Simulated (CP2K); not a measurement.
# AlH3Cl− (SMILES [AlH3-][Cl]): GFN2-xTB

What is the energy change on altering one bond length of AlH3Cl− at GFN2-xTB? 

The calculation is run with CP2K 2026.2.

4 further runs of the same task are left out: 1 that didn't finish, 3 set aside as unsound or not needed.

## (1) The system as given

AlH3Cl−: 5 atoms, total charge -1, spin state singlet. SMILES: `[AlH3-][Cl]`. The shape comes from GFN2-xTB, which is rough for such elements, and wasn't checked as a minimum.

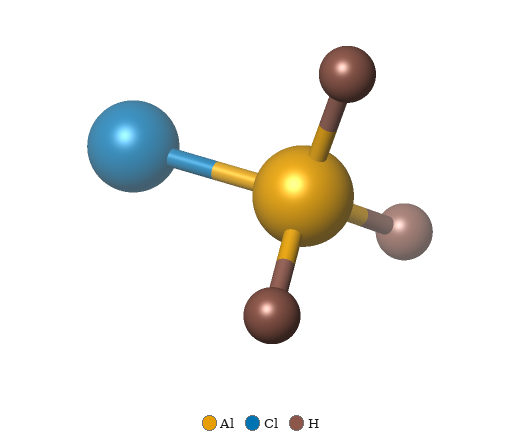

The structure, seen from a chosen angle (aluminium amber, chlorine blue, hydrogen brown).

## (2) Energy and forces at GFN2-xTB

Input file gas.inp:

```
&GLOBAL
  PROJECT_NAME gas
  RUN_TYPE ENERGY_FORCE
  PRINT_LEVEL MEDIUM
&END
&FORCE_EVAL
  METHOD Quickstep
  &DFT
    CHARGE -1
    # Quickstep
    &QS
      METHOD XTB
      EPS_DEFAULT 1.0E-10
      &XTB
        GFN_TYPE TBLITE
        &TBLITE
          METHOD GFN2
        &END
        CHECK_ATOMIC_CHARGES F
      &END
    &END
    # cluster boundary conditions
    &POISSON
      PERIODIC NONE
      POISSON_SOLVER ANALYTIC
    &END
    # self-consistent field
    &SCF
      SCF_GUESS ATOMIC
      EPS_SCF 1.0E-07
      MAX_SCF 150
      ADDED_MOS 4
      &DIAGONALIZATION
        ALGORITHM STANDARD
      &END
      &MIXING
        METHOD DIRECT_P_MIXING
        ALPHA 0.4
      &END
    &END
    # extra output
    &PRINT
      &MOMENTS
        PERIODIC F
        REFERENCE COM
        MAX_MOMENT 1
      &END
      &MO ON
        ENERGIES T
        OCCUPATION_NUMBERS T
        NDIGITS 6
        &EACH
          QS_SCF 0
        &END
        ADD_LAST NUMERIC
      &END
      &HIRSHFELD OFF
      &END
    &END
  &END
  &SUBSYS
    # vacuum box
    &CELL
      ABC 13 12.6 12.4
      PERIODIC NONE
    &END
    &COORD
      Al     0.109160    -0.000440    -0.082500
      Cl    -1.562720    -0.002110     1.184250
      H      0.226090     1.478490    -0.704190
      H     -0.160190    -1.106410    -1.218300
      H      1.387660    -0.369540     0.820730
    &END
    &TOPOLOGY
      &CENTER_COORDINATES
      &END
    &END
  &END
  &PRINT
    &FORCES ON
    &END
  &END
&END
```

Launch:

```sh
$ OMP_NUM_THREADS=1 cp2k.psmp -i gas.inp -o gas.out
```

Log:

```text
CP2K| version string:                                       CP2K version 2026.2
[...]
 GLOBAL| Method name                                                        CP2K
[...]
 GLOBAL| Run type                                                   ENERGY_FORCE
[...]
                             - Atoms:                                          5
[...]
                             - Spherical basis functions:                     21
[...]
 Number of electrons:                                                         14
[...]
  *** SCF run converged in    15 steps ***
[...]
  Fermi energy:                                                 0.01293793003862
[...]
 TB_DIPOLE| Moment [Debye]         -2.51130632      -0.00859756       1.90428186
 TB_DIPOLE| Derivative [a.u.]       0.00000000       0.00000000       0.00000000
[...]
 ENERGY| Total FORCE_EVAL ( QS ) energy [hartree]             -7.478669221454502
 FORCES| Atomic forces [hartree/bohr]
 FORCES|   Atom     x               y               z               |f|
 FORCES|      1 -4.55715606E-04  1.37740312E-04  3.32603984E-04   5.80753404E-04
 FORCES|      2  1.96972476E-04 -2.35857768E-05 -1.04749745E-04   2.24336698E-04
 FORCES|      3  9.97322008E-05 -8.13496747E-05 -7.23741349E-05   1.47656009E-04
 FORCES|      4  1.32064007E-04 -2.05694386E-06 -6.07089140E-05   1.45364044E-04
 FORCES|      5  2.69469224E-05 -3.07479163E-05 -9.47711902E-05   1.03214095E-04
 FORCES| Sum    -1.49619900E-17 -1.41352858E-17  7.80625564E-18
 FORCES| Total atomic force                                       2.20137474E-17
[...]
```

Run time: 0.22 s. Hardware: 1 thread of Arm Neoverse V2, shared host.

## (3) The distorted shape

Input file run.inp:

```
&GLOBAL
  PROJECT_NAME run
  RUN_TYPE ENERGY_FORCE
  PRINT_LEVEL MEDIUM
&END GLOBAL
&FORCE_EVAL
  METHOD QS
  &DFT
    CHARGE -1
    MULTIPLICITY 1
    &QS
      METHOD XTB
      EPS_DEFAULT 1.0E-10
      &XTB
        GFN_TYPE TBLITE
        &TBLITE
          METHOD GFN2
        &END TBLITE
        CHECK_ATOMIC_CHARGES F
      &END XTB
    &END QS
    &POISSON
      PERIODIC NONE
      POISSON_SOLVER ANALYTIC
    &END POISSON
    &SCF
      SCF_GUESS ATOMIC
      EPS_SCF 1.0E-07
      MAX_SCF 150
      ADDED_MOS 4
      &DIAGONALIZATION
        ALGORITHM STANDARD
      &END DIAGONALIZATION
      &MIXING
        METHOD DIRECT_P_MIXING
        ALPHA 0.4
      &END MIXING
    &END SCF
    &PRINT
      &MOMENTS
        PERIODIC F
        REFERENCE COM
        MAX_MOMENT 1
      &END MOMENTS
      &MO ON
        ENERGIES T
        OCCUPATION_NUMBERS T
        NDIGITS 6
        &EACH
          QS_SCF 0
        &END EACH
        ADD_LAST NUMERIC
      &END MO
      &HIRSHFELD OFF
      &END HIRSHFELD
    &END PRINT
  &END DFT
  &SUBSYS
    &CELL
      ABC [angstrom] 13 13.2 13.1
      PERIODIC NONE
    &END CELL
    &COORD
      Al     0.270762     0.663109     0.598946
      Cl    -1.401118     0.661439     1.865696
      H      0.387692     2.142039    -0.022744
      H     -0.160190    -1.106410    -1.218300
      H      1.549262     0.294009     1.502176
    &END COORD
    &TOPOLOGY
      &CENTER_COORDINATES
      &END CENTER_COORDINATES
    &END TOPOLOGY
  &END SUBSYS
  &PRINT
    &FORCES ON
    &END FORCES
  &END PRINT
&END FORCE_EVAL
```

Launch:

```sh
$ OMP_NUM_THREADS=1 cp2k.psmp run.inp > run.out
```

Log:

```text
CP2K| version string:                                       CP2K version 2026.2
[...]
 GLOBAL| Method name                                                        CP2K
[...]
 GLOBAL| Run type                                                   ENERGY_FORCE
[...]
                             - Atoms:                                          5
[...]
                             - Spherical basis functions:                     21
[...]
 Number of electrons:                                                         14
[...]
  *** SCF run converged in    17 steps ***
[...]
  Fermi energy:                                                -0.06543589459065
[...]
 TB_DIPOLE| Moment [Debye]         -1.90058034       2.80413495       4.84788329
 TB_DIPOLE| Derivative [a.u.]       0.00000000       0.00000000       0.00000000
[...]
 ENERGY| Total FORCE_EVAL ( QS ) energy [hartree]             -7.434775473585028
 FORCES| Atomic forces [hartree/bohr]
 FORCES|   Atom     x               y               z               |f|
 FORCES|      1 -6.58672561E-03 -1.33739586E-02 -1.13874712E-02   1.87595902E-02
 FORCES|      2  3.87395636E-03 -2.16274395E-03 -5.48558214E-03   7.05525412E-03
 FORCES|      3  1.66752148E-05 -5.35420446E-03 -1.41532554E-03   5.53813414E-03
 FORCES|      4  5.23872744E-03  2.22364568E-02  2.29939800E-02   3.24133830E-02
 FORCES|      5 -2.54263340E-03 -1.34554978E-03 -4.70560115E-03   5.51526709E-03
 FORCES| Sum     5.20417043E-18 -1.27935856E-17 -3.46944695E-18
 FORCES| Total atomic force                                       1.42406561E-17
[...]
```

Run time: 0.22 s. Hardware: 1 thread of Arm Neoverse V2, shared host.

## (4) What came out

At GFN2-xTB:

| quantity | value |
| --- | --- |
| first shape: total energy | -7.47867 Eh |
| first shape: HOMO energy | -5.87 eV |
| first shape: LUMO energy | 1.28 eV |
| first shape: HOMO–LUMO gap | 7.15 eV |
| first shape: largest force on an atom | 0.030 eV/Å |
| distorted shape: total energy | -7.43478 Eh |
| distorted shape: HOMO energy | -5.38 eV |
| distorted shape: LUMO energy | -0.87 eV |
| distorted shape: HOMO–LUMO gap | 4.51 eV |
| distorted shape: largest force on an atom | 1.667 eV/Å |
| energy change with the Al1–H4 bond stretched from 1.608 to 2.573 Å | 1.194 eV |

What this shows: With the Al1–H4 bond stretched from 1.608 to 2.573 Å the energy rises by 1.19 eV (28 kcal/mol).
